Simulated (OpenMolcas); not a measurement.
# Single-point calculation of C₂H₂AlCl

C₂H₂AlCl, SMILES Cl[C]1=[CH][AlH]1, computed with SOS-MP2/ANO-L-MB, RHF (OpenMolcas 26.06).

The geometry comes from this level: GFN2-xTB.

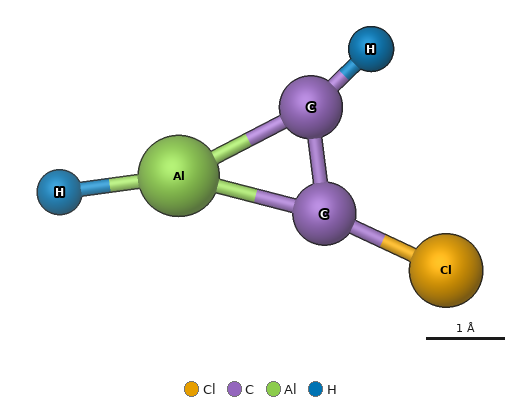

**Figure 1.** The structure as given in the input (ball-and-stick view, seen on its broad side). Sticks mark near contacts.

### Input
```
* C2H2AlCl SOS-MP2

&GATEWAY
  COORD = coord.xyz
  BASIS = ANO-L-MB
  GROUP = NoSym

&SEWARD
  MEDIUM

&SCF
  ITERATIONS = 75
  PRORBITALS = 1 1

&MBPT2
  SOSMP2
  FROZEN = 0
```

### File coord.xyz
```
6

Cl    -0.524760    -2.446830     0.130540
C     -0.365190    -0.719360     0.009100
C      0.855270    -0.077900     0.160360
Al    -0.537260     1.211160    -0.205110
H      1.814970    -0.543190     0.366170
H     -1.243030     2.576130    -0.461070
```

Launch command:
```bash
export MOLCAS_MEM=300
pymolcas job.input > job.log
```

### Log
```
--- Start Module: gateway ---

                                              &GATEWAY

                       available to each process: 300 MB of memory, 1 thread

++    Symmetry information:
      ---------------------

                    Character Table for C1

                             E
                    a        1  x, y, xy, Rz, z, xz, Ry, yz, Rx, I
--

++    Basis set information:
      ----------------------

      Basis set label: CL.ANO-L...3S2P.

      Electronic valence basis set:
      ------------------
      Associated Effective Charge  17.000000 au
      Associated Actual Charge     17.000000 au
      Nuclear Model: Point charge

      Shell  nPrim  nBasis  Cartesian Spherical Contaminant
         s      17       3        X
         p      12       2        X

      Basis set label: C.ANO-L...2S1P.

      Electronic valence basis set:
      ------------------
      Associated Effective Charge   6.000000 au
      Associated Actual Charge      6.000000 au
      Nuclear Model: Point charge

      Shell  nPrim  nBasis  Cartesian Spherical Contaminant
         s      14       2        X
         p       9       1        X

      Basis set label: AL.ANO-L...3S2P.

      Electronic valence basis set:
      ------------------
      Associated Effective Charge  13.000000 au
      Associated Actual Charge     13.000000 au
      Nuclear Model: Point charge

      Shell  nPrim  nBasis  Cartesian Spherical Contaminant
         s      17       3        X
         p      12       2        X

      Basis set label: H.ANO-L...1S.

      Electronic valence basis set:
      ------------------
      Associated Effective Charge   1.000000 au
      Associated Actual Charge      1.000000 au
      Nuclear Model: Point charge

      Shell  nPrim  nBasis  Cartesian Spherical Contaminant
         s       8       1        X
--

++    Molecular structure info:
      -------------------------

                    ************************************************
                    **** Cartesian Coordinates / bohr, angstrom ****
                    ************************************************

     Center  Label                x              y              z                     x              y              z
        1      CL1             -0.991653      -4.623839       0.246685             -0.524760      -2.446830       0.130540
        2      C2              -0.690109      -1.359393       0.017197             -0.365190      -0.719360       0.009100
        3      C3               1.616226      -0.147210       0.303036              0.855270      -0.077900       0.160360
        4      AL4             -1.015274       2.288761      -0.387602             -0.537260       1.211160      -0.205110
        5      H5               3.429796      -1.026480       0.691961              1.814970      -0.543190       0.366170
        6      H6              -2.348986       4.868180      -0.871296             -1.243030       2.576130      -0.461070

                    ***************************************
                    *    InterNuclear Distances / bohr    *
                    ***************************************

               1 CL1           2 C2            3 C3            4 AL4           5 H5            6 H6
    1 CL1      0.000000
    2 C2       3.286365        0.000000
    3 C3       5.181159        2.621121        0.000000
    4 AL4      6.941679        3.684918        3.651811        0.000000
    5 H5       5.717383        4.188049        2.052661        5.649330        0.000000
    6 H6       9.653531        6.505687        6.500469        2.943833        8.401495        0.000000

                    *******************************************
                    *    InterNuclear Distances / angstrom    *
                    *******************************************

               1 CL1           2 C2            3 C3            4 AL4           5 H5            6 H6
    1 CL1      0.000000
    2 C2       1.739070        0.000000
    3 C3       2.741752        1.387038        0.000000
    4 AL4      3.673378        1.949975        1.932455        0.000000
    5 H5       3.025509        2.216220        1.086221        2.989497        0.000000
    6 H6       5.108428        3.442661        3.439900        1.557809        4.445880        0.000000

                    **************************************
                    *    Valence Bond Angles / degree    *
                    **************************************
                          Atom centers                 Phi
                      2 C2       3 C3       5 H5       126.87
--

            Nuclear Potential Energy            156.59348969 au

--- Stop Module: gateway /rc=_RC_ALL_IS_WELL_ ---

--- Start Module: seward ---

                                              &SEWARD

                       available to each process: 300 MB of memory, 1 thread

               SEWARD will generate:
                  Multipole Moment integrals up to order  2
                  Kinetic Energy integrals
                  Nuclear Attraction integrals (point charge)
                  One-Electron Hamiltonian integrals
                  Velocity integrals
                  Orbital angular momentum around ( -0.5669  -1.2976   0.0208 )
                  Velocity quadrupole around ( -0.5669  -1.2976   0.0208 )
                  Cholesky decomposed two-electron repulsion integrals
                   - CD Threshold:   1.00E-06

                   Integrals are discarded if absolute value <: 1.00E-40
                   Integral cutoff threshold is set to       <: 1.00E-40

            Nuclear Potential Energy            156.59348969 au

      Basis set specifications :
      Symmetry species         a
      Basis functions           30

--- Stop Module: seward /rc=_RC_ALL_IS_WELL_ ---
--- Module seward spent 1 second ---

--- Start Module: scf ---

                                                &SCF

                       available to each process: 300 MB of memory, 1 thread

++    Input section:
      --------------

      Header of the integral files:

      Cartesian coordinates in angstrom:
      -----------------------------------------------------
      No.  Label        X            Y            Z
      -----------------------------------------------------
       1   CL1       -0.52476000  -2.44683000   0.13054000
       2   C2        -0.36519000  -0.71936000   0.00910000
       3   C3         0.85527000  -0.07790000   0.16036000
       4   AL4       -0.53726000   1.21116000  -0.20511000
       5   H5         1.81497000  -0.54319000   0.36617000
       6   H6        -1.24303000   2.57613000  -0.46107000
      -----------------------------------------------------
      Nuclear repulsion energy =  156.59348969
--

++    Orbital specifications:
      -----------------------

      Symmetry species               1
                                     a
      Frozen orbitals                0
      Occupied orbitals             22
      Secondary orbitals             8
      Deleted orbitals               0
      Total number of orbitals      30
      Number of basis functions     30
--

      Molecular charge                           0.000

++    Optimization specifications:
      ----------------------------

      SCF Algorithm: LK-Cholesky
      LK screening threshold:                     4.50E-02
      Local-Exchange (LK) algorithm.
       - the density matrix is decomposed
      The actual AO density is used
      Number of density matrices in core                 5
      Maximum number of NDDO SCF iterations             75
      Maximum number of HF SCF iterations               75
      Threshold for SCF energy change             1.00E-09
      Threshold for density matrix                1.00E-04
      Threshold for Fock matrix                   1.50E-04
      Threshold for linear dependence             1.00E-09
      Threshold at which DIIS is turned on        1.50E-01
      Maximum depth in the DIIS procedure                5
      Maximum depth in the BFGS Hessian update          30
      Threshold at which QNR/C2DIIS is turned on  7.50E-02
      Threshold for Norm(delta) (QNR/C2DIIS)      1.00E-03
      All orbitals punched on: SCFORB
--

      Input vectors read from INPORB
      Orbital file label: *Guess orbitals

++ Convergence information
                                   SCF        iterations: Energy and convergence statistics

Iter     Tot. SCF        One-elec.       Two-elec.     Energy      Max Dij or  Max Fij      DNorm      TNorm      AccCon     Time
         Energy          Energy          Energy        Change      Delta Norm                                                in Sec.
   1  -777.883520862 -1381.654293433   447.177282880   0.00E+00    1.37E-01*   7.66E-02*    9.22E+00   1.13E+02   None         0.
   2  -778.012863306 -1384.089508728   449.483155731  -1.29E-01*   1.09E-01*   3.36E-02*    9.37E+00   1.13E+02   EDIIS        0.
   3  -778.024305534 -1383.368204633   448.750409408  -1.14E-02*   4.17E-02*   1.15E-02*    9.34E+00   1.13E+02   c2DIIS       0.
   4  -778.026970946 -1383.699116392   449.078655755  -2.67E-03*   1.50E-02*   5.37E-03*    9.37E+00   1.13E+02   QNRc2DIIS    0.
   5  -778.027274661 -1383.656227041   449.035462689  -3.04E-04*   9.19E-03*   3.64E-03*    9.37E+00   1.13E+02   QNRc2DIIS    0.
   6  -778.027380063 -1383.678339423   449.057469669  -1.05E-04*   2.80E-03*   5.86E-04*    9.38E+00   1.13E+02   QNRc2DIIS    0.
   7  -778.027386903 -1383.684401234   449.063524640  -6.84E-06*   1.37E-03*   1.68E-04*    9.38E+00   1.13E+02   QNRc2DIIS    0.
   8  -778.027388192 -1383.682163860   449.061285978  -1.29E-06*   3.04E-04    6.90E-05     9.38E+00   1.13E+02   QNRc2DIIS    0.
   9  -778.027388290 -1383.683198580   449.062320599  -9.81E-08*   1.56E-04    2.85E-05     9.38E+00   1.13E+02   QNRc2DIIS    0.
  10  -778.027388308 -1383.683124431   449.062246432  -1.79E-08*   3.13E-05    5.10E-06     9.38E+00   1.13E+02   QNRc2DIIS    0.
  11  -778.027388309 -1383.683118637   449.062240637  -8.38E-10    1.38E-05    1.86E-06     9.38E+00   1.13E+02   QNRc2DIIS    0.

       Convergence after  11 Iterations
--

 *****************************************************************************************************************************
 *                                             SCF/KS-DFT Program, Final results                                             *
 *                                                       Final Results                                                       *
 *****************************************************************************************************************************

::    Total SCF energy                               -778.0273883091
      One-electron energy                           -1383.6831186370
      Two-electron energy                             449.0622406373
      Nuclear repulsion energy                        156.5934896906
      Kinetic energy (interpolated)                   777.7008926028
      Virial theorem                                    1.0004198217
      Total spin, S(S+1)                                0.0000000000
      Total spin, S                                     0.0000000000
      Max non-diagonal density matrix element           0.0000125771
      Max non-diagonal Fock matrix element              0.0000013965

      All orbitals with orbital energies smaller than  E(LUMO)+0.5 are printed

++    Molecular orbitals:
      -------------------

      Title: SCF orbitals

      Molecular orbitals for symmetry species 1: a

          Orbital            1         2         3         4         5         6         7         8         9        10
          Energy         -104.8452  -58.6941  -11.3821  -11.3333  -10.5772   -8.0447   -8.0396   -8.0394   -5.0904   -3.4062
          Occ. No.          2.0000    2.0000    2.0000    2.0000    2.0000    2.0000    2.0000    2.0000    2.0000    2.0000

          Orbital           11        12        13        14        15        16        17        18        19        20
          Energy           -3.4039   -3.4022   -1.1731   -1.0538   -0.7387   -0.6526   -0.5940   -0.5365   -0.5235   -0.4386
          Occ. No.          2.0000    2.0000    2.0000    2.0000    2.0000    2.0000    2.0000    2.0000    2.0000    2.0000

          Orbital           21        22        23        24        25        26        27        28
          Energy           -0.4081   -0.4023    0.0092    0.0720    0.1096    0.1415    0.2910    0.4122
          Occ. No.          2.0000    2.0000    0.0000    0.0000    0.0000    0.0000    0.0000    0.0000

--

++    Molecular charges:
      ------------------

      Mulliken charges per centre and basis function type
      ---------------------------------------------------

                CL1     C2      C3      AL4     H5      H6
      1s       2.0000  2.0002  2.0003  2.0000  0.8124  1.1254
      2s       2.0001  1.3743  1.3432  1.9998  0.0000  0.0000
      2px      2.0000  1.1892  1.0671  1.9997  0.0000  0.0000
      2pz      2.0000  0.9740  0.9808  1.9999  0.0000  0.0000
      2py      2.0000  0.9471  1.2687  1.9994  0.0000  0.0000
      3s       1.9143  0.0000  0.0000  0.8129  0.0000  0.0000
      3px      1.9709  0.0000  0.0000  0.4289  0.0000  0.0000
      3pz      1.9304  0.0000  0.0000  0.1455  0.0000  0.0000
      3py      1.2306  0.0000  0.0000  0.4848  0.0000  0.0000
      Total   17.0463  6.4848  6.6600 11.8710  0.8124  1.1254

      N-E     -0.0463 -0.4848 -0.6600  1.1290  0.1876 -0.1254

      Total electronic charge=   44.000000

      Total            charge=   -0.000000
--

++    Static properties:
      ------------------

      LoProp Charges per center

                   CL1      C2       C3       AL4      H5       H6
      Nuclear     17.0000   6.0000   6.0000  13.0000   1.0000   1.0000
      Electronic -17.0046  -6.3397  -6.4627 -12.2315  -0.8740  -1.0875

      Total       -0.0046  -0.3397  -0.4627   0.7685   0.1260  -0.0875
--

++    Natural Bond Order analysis
      ---------------------------
      Based on LoProp computed density
      -------------------------------------------------------------------------------------
      Atom A       Atom B       Bond Order
      -------------------------------------------------------------------------------------
      NBO located      0.954 non-bonded electrons on atom CL1
      NBO located      0.963 non-bonded electrons on atom CL1
      NBO located      0.998 non-bonded electrons on atom CL1
      NBO located      1.000 non-bonded electrons on atom CL1
      NBO located      1.000 non-bonded electrons on atom CL1
      NBO located      1.000 non-bonded electrons on atom CL1
      NBO located      1.000 non-bonded electrons on atom CL1
      NBO located      0.997 non-bonded electrons on atom C2
      NBO located      0.996 non-bonded electrons on atom C3
      NBO located      0.944 non-bonded electrons on atom C3
      NBO located      0.988 non-bonded electrons on atom AL4
      NBO located      0.997 non-bonded electrons on atom AL4
      NBO located      1.000 non-bonded electrons on atom AL4
      NBO located      0.999 non-bonded electrons on atom AL4
      NBO located      1.000 non-bonded electrons on atom AL4
      The remaining    8.797 electrons are to be considered as diffuse
--

++    Molecular properties:
      ---------------------

      Charge (e):
                      =   -0.0000
      Dipole Moment (debye):
      Origin of the operator (angstrom)=   -0.3000   -0.6867    0.0110
                   X= -6.7835E-01               Y=  3.5344E+00               Z= -4.5650E-01           Total=  3.6277E+00
      Quadrupole Moment (debye*angstrom):
      Origin of the operator (angstrom)=   -0.3000   -0.6867    0.0110
                  XX= -4.5770E+01              XY= -1.5931E+00              XZ= -5.6112E-01              YY= -4.2502E+01
                  YZ= -1.9315E-01              ZZ= -4.1909E+01
      In traceless form (debye*angstrom)
                  XX= -3.5641E+00              XY= -2.3897E+00              XZ= -8.4168E-01              YY=  1.3374E+00
                  YZ= -2.8972E-01              ZZ=  2.2268E+00
--

--- Stop Module: scf /rc=_RC_ALL_IS_WELL_ ---

--- Start Module: mbpt2 ---

                                               &MBPT2

                       available to each process: 300 MB of memory, 1 thread

WARNING!
Default frozen orbitals as non valence orbitals is overwritten by user input.
Default values:   9

      Cartesian coordinates in angstrom:
      -----------------------------------------------------
      No.  Label        X            Y            Z
      -----------------------------------------------------
       1   CL1       -0.52476000  -2.44683000   0.13054000
       2   C2        -0.36519000  -0.71936000   0.00910000
       3   C3         0.85527000  -0.07790000   0.16036000
       4   AL4       -0.53726000   1.21116000  -0.20511000
       5   H5         1.81497000  -0.54319000   0.36617000
       6   H6        -1.24303000   2.57613000  -0.46107000
      -----------------------------------------------------
      Nuclear repulsion energy =  156.59348969

      Contents of RUNFILE file:
      -------------------------

      Symmetry species                           1
                                                 a
      Number of basis functions                 30
      Frozen occupied orbitals                   0
      Active occupied orbitals                  22
      Active external orbitals                   8
      Deleted external orbitals                  0

      Energies of the active occupied orbitals

      symmetry species 1                  -104.845207    -58.694119    -11.382056    -11.333308    -10.577207
                                            -8.044699     -8.039605     -8.039354     -5.090384     -3.406185
                                            -3.403914     -3.402209     -1.173083     -1.053774     -0.738690
                                            -0.652649     -0.593952     -0.536511     -0.523495     -0.438556
                                            -0.408104     -0.402258

      Energies of the active external orbitals

      symmetry species 1                     0.009210      0.071952      0.109637      0.141517      0.290997
                                             0.412184      0.587752      0.728721

      ********************************************************************************************************
      *                                               Results                                                *
      ********************************************************************************************************

       Opposite-Spin (OS) scaling factor    =        1.3000000000
       SCF energy                           =     -778.0273883091 a.u.
       SOS 2nd-order correlation energy     =       -0.1550807758 a.u.

       Total SOS-MP2 energy                 =     -778.1824690850 a.u.

::    Total MBPT2 energy                             -778.1824690850

       Zeroth-order energy (E0)             =     -328.9651476719 a.u.

       Shanks-type energy S1(E)             =     -778.1825226596 a.u.

--- Stop Module: mbpt2 /rc=_RC_ALL_IS_WELL_ ---

.##################.
.# Happy landing! #.
.##################.

    Timing: Wall=2.56 User=2.28 System=0.27
```

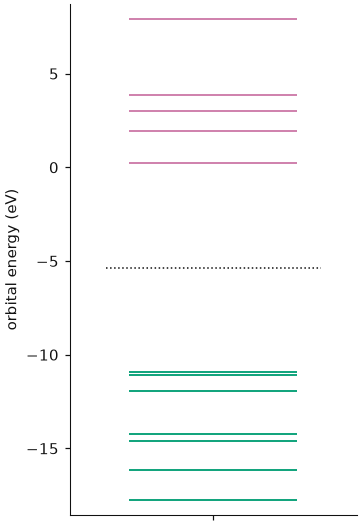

**Figure 2.** Orbital energies near the frontier (SCF reference); the dotted line parts filled from empty levels, and levels within 0.02 eV of each other stand side by side. Highest filled −10.95 eV, lowest empty 0.25 eV, 11.20 eV apart.

### Results in brief

- outcome: converged
- total energy: −778.182469 hartree
- SCF energy: −778.027388 hartree
- correlation energy: −0.155081 hartree
- basis functions: 30
- HOMO of the SCF reference: −10.95 eV
- LUMO of the SCF reference: 0.25 eV
- hardware: 1 thread of Arm Neoverse V2, 24 GiB of memory available, shared host
- wall time: 2.7 s
- peak memory: 0.26 GiB

Settings noted for this run: frozen set to 0 (from 12); mem set to 300 (from default); iter set to 75 (from default).
